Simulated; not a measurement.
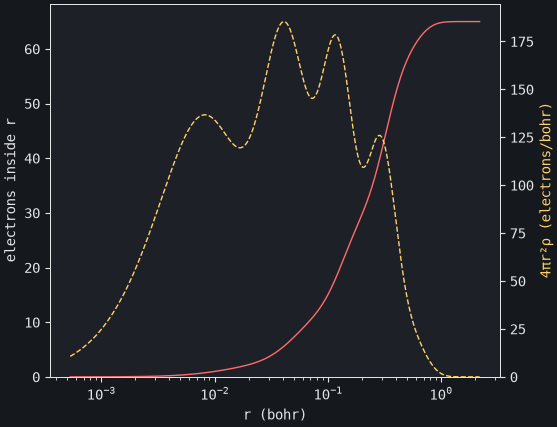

The Pu²⁹⁺ ion; electrons: [Kr] 4d10 4f14 5s2 5p3 (high spin). Method: scalar-relativistic Kohn-Sham, PBE, spin-polarised, spherical densities, finite nucleus; computed with the in-house radial solver.

The plot shows the number of electrons inside radius r (solid) and the radial density 4πr²ρ (dashed).

What does the plot show?

Answer. The count levels off at 65 electrons. Half of them lie within 0.225 bohr, 90 % within 0.512 bohr and 99 % within 0.854 bohr. The radial density has minima at 0.0168, 0.0726 and 0.205 bohr, where the count stands at 1.8, 10.8 and 30.3; these part the shells that the density resolves.

The run behind this took 0.19 s of wall time on one thread (processor not recorded).
